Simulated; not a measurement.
# SnI2 (model cell, started as fluorite): a soft mode frozen in, part 2 of 2

Wanted: the energy along a soft mode of SnI2 (model cell, started as fluorite) and the structure at the end.

DFT r2SCAN, scalar-relativistic, plane waves, PAW.

So far, highest frequency on the path or at a solved wavevector (cm⁻¹): step 2 (phonons on a q mesh) 113. Also lowest frequency on the path (cm⁻¹): step 2 -53.6.

The structure was built from a prototype and need not be the compound's stable phase.

**6. Relaxing from the distorted cell**

Starting from the lowest point found, all atoms and the cell are let go, so that strain and other modes of the same symmetry can join in.

input.yaml reads:

```yaml
crystal:
  lattice:
    - [0.0, -3.9145805793, -3.9145805793]
    - [0.0, 3.9145805793, -3.9145805793]
    - [7.8291611585, 0.0, 0.0]
  atoms:
    - { symbol: Sn, position: [0.0263420993, 0.0768986469, 0.0] }
    - { symbol: Sn, position: [0.4736579007, 0.4231013531, 0.5] }
    - { symbol: I, position: [0.0031577652, 0.490781757, 0.75] }
    - { symbol: I, position: [0.4968422348, 0.009218243, 0.25] }
    - { symbol: I, position: [1.0031577652, 0.490781757, 0.25] }
    - { symbol: I, position: [0.4968422348, 0.009218243, 0.75] }
kpoints:
  mp_grid: { grid: [4, 4, 4] }
hamiltonian:
  xc: r2scan
scf:
  occupations: { method: fixed }
output:
  forces: true
  stress: true
  eigenvalues: true
relax:
  adjacent_minimum: "off"
  f_tol: 0.002
  max_steps: 120
  cell: { stress_tol: 0.03 }
```

Run with:

```
$ dft run input.yaml --threads 4 --pin off --max-ram 7168MiB --backend cpu --events-out ev --progress --plain --runs-dir out
```

Numbers of over 12 decimals in the logs are rounded to 6 here.

The program printed:

```text
[...]
Crystal: 6 atoms, lattice volume = 239.947 Å³
Basis set: ecut = 500 eV, 6097 PW (Γ), exchange–correlation on 180×180×240 points (64 copies of the dense FFT grid, shifted against one another)
Bands: 58, of which v1, the nominal top of the filled ones, is band 48 counted from 1 (47 counted from 0)
Symmetry: 4 space group operations
[...]
k-points: 30 of 64
[...]
SCF iter   1: F=—  HF=-42191.669755 eV  |F-HF|=—  |Δ(HF+E_count)|=         —  Δρ=3.08e-3  dr2=2.59e-2  dr2_τ=4.11e-3  ethr=1.77e-3  ⟨swp⟩=5.1  Hψ=5704  notcnv=0  defer=231
[...]
SCF iter   7: F=-42191.691585 eV  HF=-42191.691585 eV  |F-HF|=6.40e-9  |Δ(HF+E_count)|=   1.00e-6  Δρ=4.40e-6  dr2=6.42e-8  dr2_τ=2.49e-9  ethr=1.04e-10  ⟨swp⟩=16.8  Hψ=11470  notcnv=0
SCF 1 converged in 7 iterations: F = -42191.691585 eV  dr2 = 6.42e-8
[...]
relax step   1: F+E_penalty+E_count = -42191.69158543 eV  Δ(F+E_penalty+E_count) = +0.000e0 eV  max|allowed force component| = 1.625e-1 eV/Å  Δτ_max = 0.0000 Å  P = +1.509 GPa  Ω = 239.947 Å³  (7 SCF iters, dr2 threshold 1.00e-7 eV, accepted)
Crystal: 6 atoms, lattice volume = 251.586 Å³
Basis set: ecut = 500 eV, 6403 PW (Γ), exchange–correlation on 180×180×240 points (64 copies of the dense FFT grid, shifted against one another)
[...]
iter 1 solved again at ethr=1.32e-4 eV; its pass at ethr=3.10e-3 eV (dr2=1.27e-1 eV) is discarded
[...]
SCF iter   7: F=-42191.781006 eV  HF=-42191.781006 eV  |F-HF|=9.24e-8  |Δ(HF+E_count)|=   2.72e-7  Δρ=5.02e-6  dr2=1.32e-7  dr2_τ=1.31e-9  ethr=6.25e-10  ⟨swp⟩=15.5  Hψ=10155  notcnv=0
SCF 2 converged in 7 iterations: F = -42191.781006 eV  dr2 = 1.32e-7
relax step   2: F+E_penalty+E_count = -42191.78100612 eV  Δ(F+E_penalty+E_count) = -8.942e-2 eV  max|allowed force component| = 1.745e-1 eV/Å  Δτ_max = 0.0822 Å  P = +0.103 GPa  Ω = 251.586 Å³  energy of the carried Pulay correction = -1.269e-3 eV  (7 SCF iters, dr2 threshold 6.00e-7 eV, accepted)
Crystal: 6 atoms, lattice volume = 257.772 Å³
Basis set: ecut = 500 eV, 6559 PW (Γ), exchange–correlation on 180×180×240 points (64 copies of the dense FFT grid, shifted against one another)
[...]
SCF iter   6: F=-42191.811811 eV  HF=-42191.811810 eV  |F-HF|=1.21e-7  |Δ(HF+E_count)|=   1.76e-6  Δρ=6.89e-6  dr2=2.31e-7  dr2_τ=2.95e-9  ethr=6.25e-10  ⟨swp⟩=15.2  Hψ=10393  notcnv=0
SCF 3 converged in 6 iterations: F = -42191.811811 eV  dr2 = 2.31e-7
[...]
relax step   3: F+E_penalty+E_count = -42191.81181062 eV  Δ(F+E_penalty+E_count) = -3.080e-2 eV  max|allowed force component| = 1.825e-1 eV/Å  Δτ_max = 0.0334 Å  P = -0.119 GPa  Ω = 257.772 Å³  energy of the carried Pulay correction = -1.920e-3 eV  (6 SCF iters, dr2 threshold 6.00e-7 eV, accepted)
[... from here on, the SCF cycles and remarks between the steps are left out ...]
relax step   4: F+E_penalty+E_count = -42191.86271161 eV  Δ(F+E_penalty+E_count) = -5.090e-2 eV  max|allowed force component| = 7.403e-2 eV/Å  Δτ_max = 0.1142 Å  P = +0.003 GPa  Ω = 264.195 Å³  energy of the carried Pulay correction = -2.578e-3 eV  (7 SCF iters, dr2 threshold 6.00e-7 eV, accepted)
relax step   5: F+E_penalty+E_count = -42191.89276058 eV  Δ(F+E_penalty+E_count) = -3.005e-2 eV  max|allowed force component| = 1.073e-1 eV/Å  Δτ_max = 0.1434 Å  P = +0.191 GPa  Ω = 272.675 Å³  energy of the carried Pulay correction = -3.422e-3 eV  (8 SCF iters, dr2 threshold 3.43e-7 eV, accepted)
relax step   6: F+E_penalty+E_count = -42191.93762044 eV  Δ(F+E_penalty+E_count) = -4.486e-2 eV  max|allowed force component| = 4.170e-2 eV/Å  Δτ_max = 0.0691 Å  P = +0.098 GPa  Ω = 272.320 Å³  energy of the carried Pulay correction = -3.388e-3 eV  (6 SCF iters, dr2 threshold 6.00e-7 eV, accepted)
relax step   7: F+E_penalty+E_count = -42191.98019960 eV  Δ(F+E_penalty+E_count) = -4.258e-2 eV  max|allowed force component| = 5.719e-2 eV/Å  Δτ_max = 0.0511 Å  P = -0.060 GPa  Ω = 270.712 Å³  energy of the carried Pulay correction = -3.229e-3 eV  (7 SCF iters, dr2 threshold 2.17e-7 eV, accepted)
relax step   8: F+E_penalty+E_count = -42191.99161062 eV  Δ(F+E_penalty+E_count) = -1.141e-2 eV  max|allowed force component| = 1.939e-1 eV/Å  Δτ_max = 0.1403 Å  P = +0.766 GPa  Ω = 263.419 Å³  energy of the carried Pulay correction = -2.499e-3 eV  (7 SCF iters, dr2 threshold 2.51e-7 eV, accepted)
relax step   9: F+E_penalty+E_count = -42191.94144225 eV  Δ(F+E_penalty+E_count) = +5.017e-2 eV  max|allowed force component| = 2.193e-1 eV/Å  Δτ_max = 0.1887 Å  P = -0.479 GPa  Ω = 258.800 Å³  energy of the carried Pulay correction = -2.026e-3 eV  (7 SCF iters, dr2 threshold 6.00e-7 eV, rejected (line search))
relax step  10: F+E_penalty+E_count = -42192.02035326 eV  Δ(F+E_penalty+E_count) = -2.874e-2 eV  max|allowed force component| = 1.071e-1 eV/Å  Δτ_max = 0.0424 Å  P = +0.380 GPa  Ω = 263.338 Å³  energy of the carried Pulay correction = -2.491e-3 eV  (11 SCF iters, accepted)
relax step  11: F+E_penalty+E_count = -42192.00883535 eV  Δ(F+E_penalty+E_count) = +1.152e-2 eV  max|allowed force component| = 1.016e-1 eV/Å  Δτ_max = 0.0590 Å  P = -0.227 GPa  Ω = 264.838 Å³  energy of the carried Pulay correction = -2.643e-3 eV  (6 SCF iters, dr2 threshold 6.00e-7 eV, rejected (line search))
relax step  12: F+E_penalty+E_count = -42192.03062545 eV  Δ(F+E_penalty+E_count) = -1.027e-2 eV  max|allowed force component| = 4.522e-3 eV/Å  Δτ_max = 0.0290 Å  P = -0.026 GPa  Ω = 264.990 Å³  energy of the carried Pulay correction = -2.658e-3 eV  (10 SCF iters, accepted)
relax step  13: F+E_penalty+E_count = -42192.03090898 eV  Δ(F+E_penalty+E_count) = -2.835e-4 eV  max|allowed force component| = 7.565e-4 eV/Å  Δτ_max = 0.0065 Å  P = +0.001 GPa  Ω = 264.383 Å³  energy of the carried Pulay correction = -2.597e-3 eV  (6 SCF iters, dr2 threshold 5.71e-9 eV, accepted)
relax step  14: F+E_penalty+E_count = -42192.05709531 eV  Δ(F+E_penalty+E_count) = -2.619e-2 eV  max|allowed force component| = 6.760e-4 eV/Å  Δτ_max = 0.0000 Å  P = +0.146 GPa  Ω = 264.383 Å³  stress off target by 4.11e-1 GPa  SCF on the basis re-selected at this cell (its energy is not comparable with the rows above)  (9 SCF iters)
relax step  15: F+E_penalty+E_count = -42192.06555243 eV  Δ(F+E_penalty+E_count) = -8.457e-3 eV  max|allowed force component| = 3.111e-3 eV/Å  Δτ_max = 0.0093 Å  P = +0.097 GPa  Ω = 266.026 Å³  energy of the carried Pulay correction = -1.690e-4 eV  (5 SCF iters, dr2 threshold 4.22e-7 eV, accepted)
relax step  16: F+E_penalty+E_count = -42192.07312635 eV  Δ(F+E_penalty+E_count) = -7.574e-3 eV  max|allowed force component| = 8.142e-3 eV/Å  Δτ_max = 0.0154 Å  P = +0.104 GPa  Ω = 267.557 Å³  energy of the carried Pulay correction = -3.344e-4 eV  (6 SCF iters, dr2 threshold 2.11e-7 eV, accepted)
relax step  17: F+E_penalty+E_count = -42192.07507991 eV  Δ(F+E_penalty+E_count) = -1.954e-3 eV  max|allowed force component| = 9.396e-3 eV/Å  Δτ_max = 0.0133 Å  P = +0.038 GPa  Ω = 270.270 Å³  energy of the carried Pulay correction = -6.200e-4 eV  (6 SCF iters, dr2 threshold 9.40e-8 eV, accepted)
relax step  18: F+E_penalty+E_count = -42192.07523810 eV  Δ(F+E_penalty+E_count) = -1.582e-4 eV  max|allowed force component| = 1.640e-3 eV/Å  Δτ_max = 0.0048 Å  P = +0.007 GPa  Ω = 271.222 Å³  energy of the carried Pulay correction = -7.199e-4 eV  (7 SCF iters, dr2 threshold 6.60e-9 eV, accepted)
relax step  19: F+E_penalty+E_count = -42192.07517571 eV  Δ(F+E_penalty+E_count) = +6.239e-5 eV  max|allowed force component| = 7.689e-3 eV/Å  Δτ_max = 0.0026 Å  P = -0.033 GPa  Ω = 271.422 Å³  energy of the carried Pulay correction = -7.411e-4 eV  (8 SCF iters, rejected (line search))
relax step  20: F+E_penalty+E_count = -42192.07524609 eV  Δ(F+E_penalty+E_count) = -7.992e-6 eV  max|allowed force component| = 4.296e-4 eV/Å  Δτ_max = 0.0012 Å  P = -0.002 GPa  Ω = 271.344 Å³  energy of the carried Pulay correction = -7.328e-4 eV  (8 SCF iters, accepted)
Basis set: ecut = 500 eV, 6847 PW (Γ), exchange–correlation on 144×240×240 points (64 copies of the dense FFT grid, shifted against one another)
[...]
SCF iter   7: F=-42192.076359 eV  HF=-42192.076359 eV  |F-HF|=1.46e-11  |Δ(HF+E_count)|=  2.91e-11  Δρ=4.37e-8  dr2=1.93e-11  dr2_τ=3.49e-13  ethr=1.00e-12  ⟨swp⟩=18.5  Hψ=11959  notcnv=0
SCF 21 converged in 7 iterations: F = -42192.076359 eV  dr2 = 1.93e-11
relax step  21: F+E_penalty+E_count = -42192.07635900 eV  Δ(F+E_penalty+E_count) = -1.113e-3 eV  max|allowed force component| = 4.260e-4 eV/Å  Δτ_max = 0.0000 Å  P = -0.001 GPa  Ω = 271.344 Å³  stress off target by 1.12e-2 GPa  SCF on the basis re-selected at this cell (its energy is not comparable with the rows above)  (7 SCF iters)
[...]
SCF converged after 7 iterations
Free energy (F): -42192.076359 eV
[...]
Internal energy: -42192.076359 eV  (E = F + TS)
E sigma→0 (E₀):  -42192.076359 eV
Fermi energy:    3.981967 eV
[...]
--- Forces (eV/Å), atoms counted from 1 ---
  atom   1  Sn     0.00000000    -0.00001577    -0.00003026
  atom   2  Sn     0.00000000     0.00001577     0.00003026
  atom   3  I      0.00042604    -0.00040361     0.00025734
  atom   4  I      0.00042604     0.00040361    -0.00025734
  atom   5  I     -0.00042604    -0.00040361     0.00025734
  atom   6  I     -0.00042604     0.00040361    -0.00025734
  max |Σ_I F_I| component: 0.00e0 eV/Å
--- Stress (GPa, compression-positive) ---
       -0.011212       0.000000       0.000000
        0.000000       0.003233      -0.006622
        0.000000      -0.006622       0.004429
  P = ⅓ Tr σ = -0.0012 GPa (-0.012 kbar)
--- Band table (eV; the first three rows and the last of 30) ---
  k-point 0: bands = [... 44 lower, 3.0932, 3.2468, 3.2691, 3.3471, 5.8350, 6.7707, 7.1533, 7.6034, ... 6 higher]
  k-point 1: bands = [... 44 lower, 3.1840, 3.2834, 3.3987, 3.4924, 6.2529, 6.9603, 6.9754, 7.3609, ... 6 higher]
  k-point 2: bands = [... 44 lower, 3.1421, 3.1421, 3.7173, 3.7173, 6.8368, 6.8368, 7.1200, 7.1200, ... 6 higher]
  k-point 29: bands = [... 44 lower, 2.6911, 2.6911, 3.3930, 3.3930, 6.7546, 6.7546, 7.4654, 7.4654, ... 6 higher]
--- Relaxed structure (19 steps of the walk, 16 accepted, 2 SCFs on fresh bases) ---
  F+E_penalty+E_count = -42192.07635900 eV   max|allowed force component| = 4.260e-4 eV/Å   (the final SCF, on the basis selected at the relaxed cell)
  cell:  # Å, volume = 271.3441 Å³
    - [0.0, -3.137535, -3.137058]
    - [0.0, 5.309160, -5.308682]
    - [8.145705, 0.0, 0.0]
  atoms:
    - { symbol: Sn, position: [-1.2463026261760879e-5, 0.166656, 0] }
    - { symbol: Sn, position: [0.500012, 0.333344, 0.5] }
    - { symbol: I, position: [-1.4705893281174998e-5, 0.493959, 0.749800] }
    - { symbol: I, position: [0.500015, 0.00604074, 0.249800] }
    - { symbol: I, position: [0.999985, 0.493959, 0.250200] }
    - { symbol: I, position: [0.500015, 0.00604074, 0.750200] }
```

It took 6.2 min on 4 threads of Arm Neoverse V1, shared host; peak memory 1.5 GiB.

Relaxation path:

| step | energy less that of the first step (eV) | largest force component (eV/Å) | pressure (GPa) | volume (Å³) |
| --- | --- | --- | --- | --- |
| 1 | 0.0000 | 0.1625 | 1.51 | 239.95 |
| 2 | -0.0894 | 0.1745 | 0.10 | 251.59 |
| 3 | -0.1202 | 0.1825 | -0.12 | 257.77 |
| 4 | -0.1711 | 0.0740 | 0.00 | 264.19 |
| 5 | -0.2012 | 0.1073 | 0.19 | 272.68 |
| 6 | -0.2460 | 0.0417 | 0.10 | 272.32 |
| 7 | -0.2886 | 0.0572 | -0.06 | 270.71 |
| 8 | -0.3000 | 0.1939 | 0.77 | 263.42 |
| 9 | -0.2499 | 0.2193 | -0.48 | 258.80 |
| 10 | -0.3288 | 0.1071 | 0.38 | 263.34 |
| 11 | -0.3173 | 0.1016 | -0.23 | 264.84 |
| 12 | -0.3390 | 0.0045 | -0.03 | 264.99 |
| 13 | -0.3393 | 0.0008 | 0.00 | 264.38 |
| 14* | -0.3655 | 0.0007 | 0.15 | 264.38 |
| 15 | -0.3740 | 0.0031 | 0.10 | 266.03 |
| 16 | -0.3815 | 0.0081 | 0.10 | 267.56 |
| 17 | -0.3835 | 0.0094 | 0.04 | 270.27 |
| 18 | -0.3837 | 0.0016 | 0.01 | 271.22 |
| 19 | -0.3836 | 0.0077 | -0.03 | 271.42 |
| 20 | -0.3837 | 0.0004 | 0.00 | 271.34 |
| 21* | -0.3848 | 0.0004 | 0.00 | 271.34 |

Relaxation steps marked * repeat the geometry before them on a plane-wave basis chosen anew for their cell, so energy and pressure can jump there. Relaxation steps 9, 11, 19 were tried and not accepted.

Forces are held to the 4 operations that the run works with; a distortion that breaks them can't arise in this run.

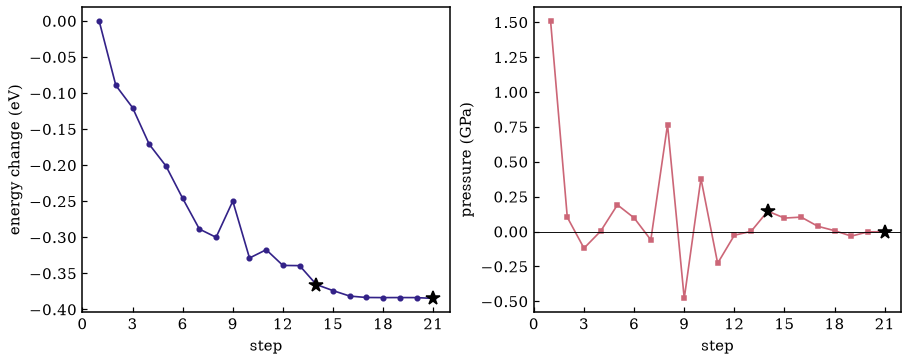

Energy and pressure along the relaxation. Stars mark steps on a basis chosen anew.

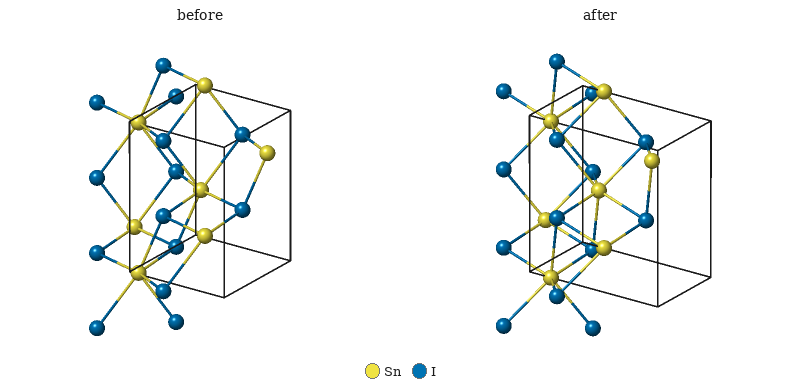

The structure before and after the relaxation, drawn at the same scale.

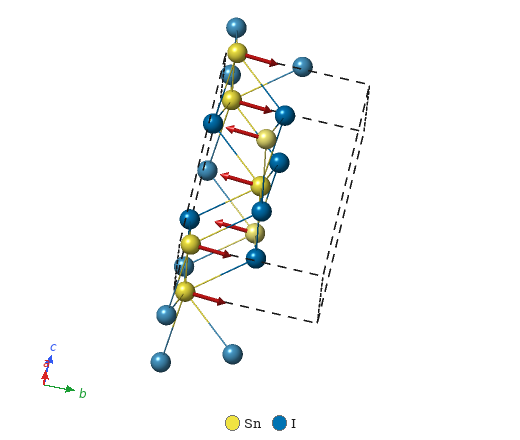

Displacements in the relaxation, exaggerated, measured against the changing cell; the longest in the cell stands for 0.68 Å. Some periodic images of atoms are drawn too.

| cell as run | before | after | change |
| --- | --- | --- | --- |
| a (Å) | 5.536 | 4.437 | -19.9 % |
| b (Å) | 5.536 | 7.508 | +35.6 % |
| c (Å) | 7.829 | 8.146 | +4.0 % |
| volume (Å³/atom) | 39.99 | 45.22 | +13.1 % |

The atoms that moved most (Å, as changes of fractional coordinates times the final cell):

| atom | dx | dy | dz | length |
| --- | --- | --- | --- | --- |
| Sn1 | 0.000 | 0.559 | -0.394 | 0.684 |
| Sn2 | 0.000 | -0.559 | 0.394 | 0.684 |
| I6 | 0.002 | -0.027 | 0.007 | 0.028 |
| I3 | -0.002 | 0.027 | -0.007 | 0.028 |
| I5 | 0.002 | 0.027 | -0.007 | 0.028 |
| I4 | -0.002 | -0.027 | 0.007 | 0.028 |

Final coordinates:

```cif
data_structure
_symmetry_space_group_name_H-M 'P 1'
_symmetry_Int_Tables_number 1
_cell_length_a 4.4368
_cell_length_b 7.5079
_cell_length_c 8.1457
_cell_angle_alpha 90.000
_cell_angle_beta 90.000
_cell_angle_gamma 90.007
_cell_volume 271.34
loop_
_atom_site_label
_atom_site_type_symbol
_atom_site_fract_x
_atom_site_fract_y
_atom_site_fract_z
_atom_site_occupancy
Sn1 Sn 0.99999 0.16666 0.00000 1
Sn2 Sn 0.50001 0.33334 0.50000 1
I3 I 0.99999 0.49396 0.74980 1
I4 I 0.50001 0.00604 0.24980 1
I5 I 0.99999 0.49396 0.25020 1
I6 I 0.50001 0.00604 0.75020 1
```

Numbers from this step:

- pressure: -0.001183 GPa
- gap on the k-mesh: 1.843 eV
- volume per atom: 45.22 Å³

The distorted start has space group P2_1/m; the relaxation ends in Pmmn.

**7. The new phase in its own primitive cell**

The relaxed structure is symmetrised, reduced to its primitive cell and relaxed tightly, as its phonons need.

input.yaml reads:

```yaml
crystal:
  lattice:
    - [4.4368068453, 0.0, 0.0]
    - [0.0, 8.1457048736, 0.0]
    - [0.0, 0.0, 7.507947841]
  atoms:
    - { symbol: Sn, position: [0.5, 0.0, 0.5833443347] }
    - { symbol: Sn, position: [0.0, 0.5, 0.4166556653] }
    - { symbol: I, position: [0.5, 0.7497995478, 0.2560407354] }
    - { symbol: I, position: [0.0, 0.2497995478, 0.7439592646] }
    - { symbol: I, position: [0.5, 0.2502004522, 0.2560407354] }
    - { symbol: I, position: [0.0, 0.7502004522, 0.7439592646] }
kpoints:
  mp_grid: { grid: [6, 4, 4] }
hamiltonian:
  xc: r2scan
scf:
  occupations: { method: fixed }
output:
  forces: true
  stress: true
  eigenvalues: true
relax:
  adjacent_minimum: "off"
  f_tol: 0.001
  max_steps: 60
  cell: { stress_tol: 0.01 }
```

The program printed:

```text
[...]
Crystal: 6 atoms, lattice volume = 271.344 Å³
Basis set: ecut = 500 eV, 6847 PW (Γ), exchange–correlation on 144×240×240 points (64 copies of the dense FFT grid, shifted against one another)
Bands: 58, of which v1, the nominal top of the filled ones, is band 48 counted from 1 (47 counted from 0)
Symmetry: 8 space group operations
[...]
k-points: 36 of 96
[...]
cell:  # Å, volume = 271.2620 Å³
    - [4.399661, 0, 0]
    - [0, 8.156084, 0]
    - [0, 0, 7.559414]
  atoms:
    - { symbol: Sn, position: [0.500000, 0, 0.583130] }
    - { symbol: Sn, position: [0, 0.500000, 0.416870] }
    - { symbol: I, position: [0.500000, 0.749397, 0.255922] }
    - { symbol: I, position: [0, 0.249397, 0.744078] }
    - { symbol: I, position: [0.500000, 0.250603, 0.255922] }
    - { symbol: I, position: [0, 0.750603, 0.744078] }
[key lines of the parts left out:]
SCF converged after 7 iterations
Free energy (F): -42192.078564 eV
Fermi energy:    4.024693 eV
P = ⅓ Tr σ = 0.0034 GPa (0.034 kbar)
```

Wall time 2.7 min (4 threads); peak memory 1.5 GiB.

Step by step:

| step | energy less that of the first step (eV) | largest force component (eV/Å) | pressure (GPa) | volume (Å³) |
| --- | --- | --- | --- | --- |
| 1 | 0.0000 | 0.0040 | 0.00 | 271.34 |
| 2 | -0.0002 | 0.0038 | -0.01 | 271.11 |
| 3 | -0.0004 | 0.0087 | 0.00 | 271.02 |
| 4 | -0.0005 | 0.0078 | -0.01 | 271.04 |
| 5 | -0.0003 | 0.0160 | 0.07 | 270.79 |
| 6 | -0.0006 | 0.0004 | 0.00 | 271.27 |
| 7 | -0.0006 | 0.0007 | 0.00 | 271.26 |
| 8* | -0.0006 | 0.0007 | 0.00 | 271.26 |

Relaxation steps marked * repeat the geometry before them on a plane-wave basis chosen anew for their cell, so energy and pressure can jump there. Relaxation step 5 was tried and not accepted.

Forces are held to the 8 operations that the run works with; a distortion that breaks them can't arise in this run.

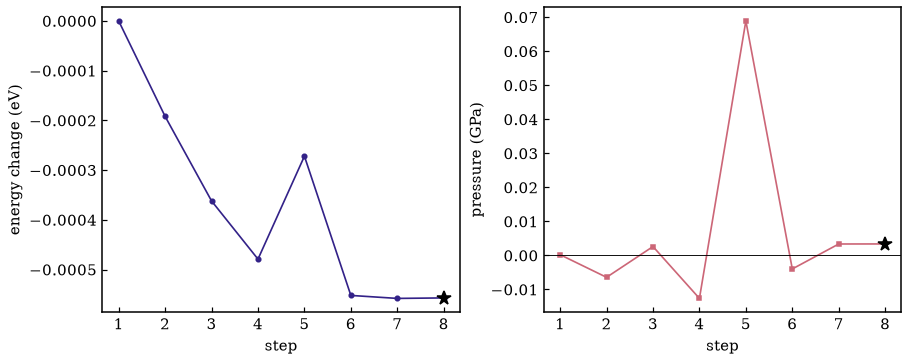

Energy and pressure along the relaxation. Stars mark steps on a basis chosen anew.

| conventional cell, symmetrised | before | after | change |
| --- | --- | --- | --- |
| a (Å) | 4.437 | 4.400 | -0.8 % |
| b (Å) | 8.146 | 8.156 | +0.1 % |
| c (Å) | 7.508 | 7.559 | +0.7 % |
| volume (Å³/atom) | 45.22 | 45.21 | -0.0 % |

The relaxed structure:

```cif
data_structure
_symmetry_space_group_name_H-M 'P 1'
_symmetry_Int_Tables_number 1
_cell_length_a 4.3997
_cell_length_b 8.1561
_cell_length_c 7.5594
_cell_angle_alpha 90.000
_cell_angle_beta 90.000
_cell_angle_gamma 90.000
_cell_volume 271.26
loop_
_atom_site_label
_atom_site_type_symbol
_atom_site_fract_x
_atom_site_fract_y
_atom_site_fract_z
_atom_site_occupancy
Sn1 Sn 0.50000 0.00000 0.58313 1
Sn2 Sn 0.00000 0.50000 0.41687 1
I3 I 0.50000 0.74940 0.25592 1
I4 I 0.00000 0.24940 0.74408 1
I5 I 0.50000 0.25060 0.25592 1
I6 I 0.00000 0.75060 0.74408 1
```

This step gave:

```yaml
pressure: 0.003385 GPa
gap_on_the_k_mesh: 1.787 eV
volume_per_atom: 45.21 Å³
direct_gap_on_mesh: 2.298 eV
```

The largest force component left is 0.68 meV/Å and the pressure is 0.003 GPa, within the tolerances set. The cell now holds 45.21 Å³/atom.

**8. Results**

- unstable mode of the parent: q = (0, -0.5, -0.5), 52i cm⁻¹
- depth at the lowest point sampled: 16.7 meV/atom
- largest atomic shift at that point: 0.45 Å
- space group reached (within 0.01 Å): Pmmn
- energy gained over the parent (first relaxation, on the mesh of the frozen mode): 80.8 meV/atom
- volume per atom, phase reached: 45.2 Å³
- gap on the k-mesh, phase reached: 1.79 eV

Along this mode the structure falls into Pmmn, 80.8 meV/atom below the parent. At the parent's cell the well is 16.71 meV/atom deep on the steps tried, with its lowest point at a shift of 0.45 Å. Relaxing atoms and cell changes the gain by +64.13 meV/atom against the lowest step (energies at zero smearing). Most of the total comes from this relaxation. The modes of the phase reached were not computed on this path. Of the 3 patterns followed to their end from this parent, this one reaches the lowest energy. Each path keeps the symmetry of its pattern, so a lower phase may lie along a pattern not tried. The program warns that the interpolation holds no quadrupole term, so branches close to Γ can be off in this crystal. Spin-orbit coupling is left out, which can matter for the heavy elements here. The starting cell was built on a prototype and not taken from a measurement, so the phase need not exist.

[Logs are printed without paths, hosts, clocks, repeated set-up lines and the standing remarks that a program may print on its own settings, such as how far it seeks lower states.]

[Hosts, paths, dates, database ids (printed as entryN), source tags and the programs' standing remarks are cut or masked in the printed files.]
